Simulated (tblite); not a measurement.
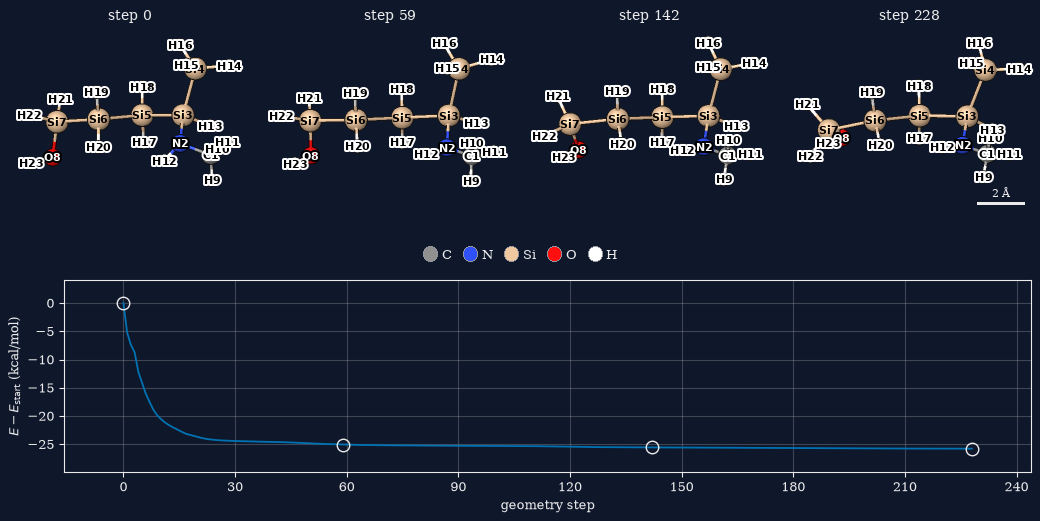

Frames of a relaxation of CH15NOSi5, marked on the history of the run. The picture is a ball-and-stick view, seen at a tilt.

Computed with GFN2-xTB geometry optimisation, gas phase (tblite 0.8.0). 

Describe the path.

The largest move after the best rigid fit is that of H21, 1.96 Å. Largest moves by element: H 1.96 Å, O 1.05 Å, Si 0.59 Å, N 0.46 Å, C 0.26 Å. Near-neighbour distances that change, for instance: Si3–Si4 2.217 → 2.331 Å, Si3–Si5 2.212 → 2.323 Å, Si5–Si6 2.235 → 2.325 Å, Si7–O8 1.705 → 1.633 Å. Bond angles that change, for instance: C1–N2–Si3 107.2° → 121.3°, Si6–Si7–O8 112.6° → 99.9°, N2–Si3–Si5 112.7° → 103.1°. Groups turn about Si6–Si7 by about 65°, Si7–O8 by about 30°. Over 228 geometry steps the energy falls by 25.8 kcal/mol. Cost: 5.5 s on 1 thread of Arm Neoverse N1 (shared host). From step 0 to 59: N2 moves most (0.64 Å), energy −25.1 kcal/mol. From step 59 to 142: H22 moves most (0.90 Å), energy −0.51 kcal/mol. From step 142 to 228: H22 moves most (0.94 Å), energy −0.22 kcal/mol.

```json
{"step": "0", "E − E(0), kcal/mol": "0.00"}
{"step": "1", "E − E(0), kcal/mol": "-5.24"}
{"step": "2", "E − E(0), kcal/mol": "-7.41"}
{"step": "3", "E − E(0), kcal/mol": "-8.70"}
{"step": "4", "E − E(0), kcal/mol": "-12.16"}
{"step": "5", "E − E(0), kcal/mol": "-14.10"}
{"step": "6", "E − E(0), kcal/mol": "-16.04"}
{"step": "7", "E − E(0), kcal/mol": "-17.48"}
{"step": "8", "E − E(0), kcal/mol": "-18.83"}
{"step": "9", "E − E(0), kcal/mol": "-19.81"}
{"step": "10", "E − E(0), kcal/mol": "-20.50"}
{"step": "21", "E − E(0), kcal/mol": "-23.89"}
{"step": "33", "E − E(0), kcal/mol": "-24.49"}
{"step": "44", "E − E(0), kcal/mol": "-24.66"}
{"step": "56", "E − E(0), kcal/mol": "-24.98"}
{"step": "67", "E − E(0), kcal/mol": "-25.17"}
{"step": "79", "E − E(0), kcal/mol": "-25.24"}
{"step": "90", "E − E(0), kcal/mol": "-25.27"}
{"step": "102", "E − E(0), kcal/mol": "-25.30"}
{"step": "113", "E − E(0), kcal/mol": "-25.36"}
{"step": "125", "E − E(0), kcal/mol": "-25.49"}
{"step": "136", "E − E(0), kcal/mol": "-25.55"}
{"step": "148", "E − E(0), kcal/mol": "-25.58"}
{"step": "159", "E − E(0), kcal/mol": "-25.62"}
{"step": "171", "E − E(0), kcal/mol": "-25.66"}
{"step": "182", "E − E(0), kcal/mol": "-25.70"}
{"step": "194", "E − E(0), kcal/mol": "-25.73"}
{"step": "205", "E − E(0), kcal/mol": "-25.75"}
{"step": "217", "E − E(0), kcal/mol": "-25.78"}
{"step": "228", "E − E(0), kcal/mol": "-25.79"}
```
